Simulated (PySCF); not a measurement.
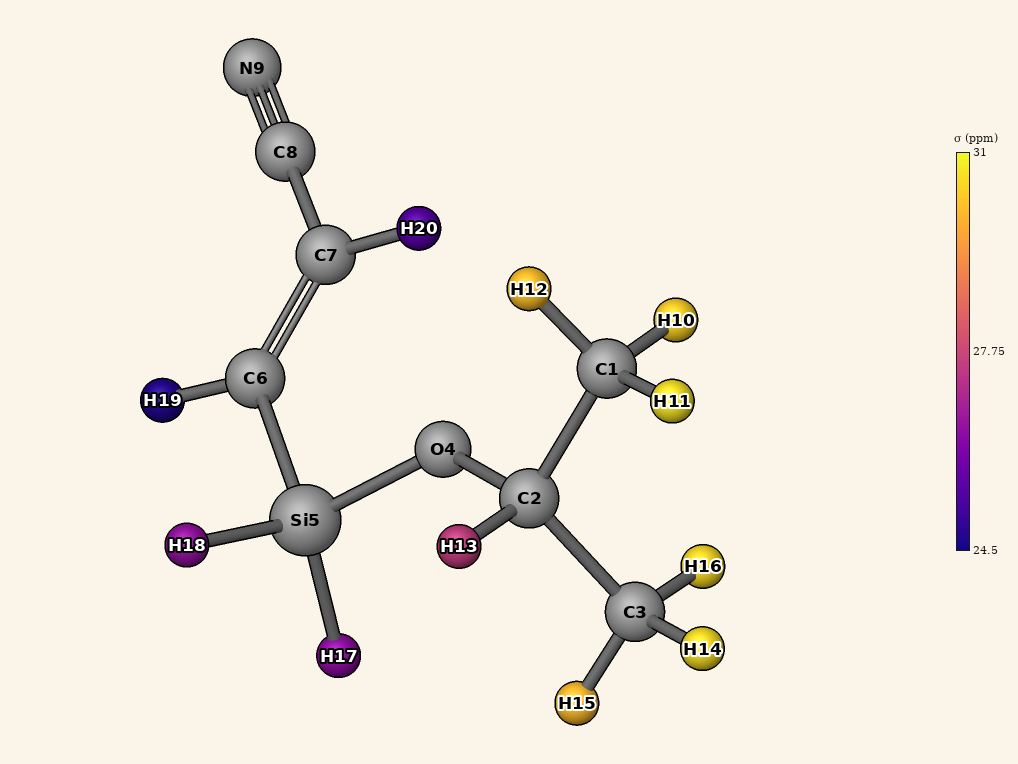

Atoms are coloured by their isotropic NMR shieldings (H only, the others grey). The geometry was computed by an optimisation with GFN2-xTB. No frequency run is at hand to confirm it as a minimum. Properties computed with GIAO PBE0/pcSseg-1 NMR shielding, non-relativistic, gas phase (PySCF 2.14.0).

List the isotropic NMR shieldings of the H atoms.

```csv
atom,σ (ppm)
H10,30.40
H11,30.68
H12,30.12
H13,27.57
H14,30.62
H15,30.08
H16,30.52
H17,26.44
H18,26.56
H19,24.72
H20,25.47
```

The geometry is semi-empirical. Around Si such bond lengths and angles can be off by a tenth of an ångström or more and by several degrees, and values that hang on the shape move with them.

The PBE0/pcSseg-1 NMR shielding run behind this (20 atoms in its input) took 30 s of wall time on one thread of Intel Xeon 6975P-C, with a peak memory of 1 GiB. The host was shared with other jobs, which can slow a run.
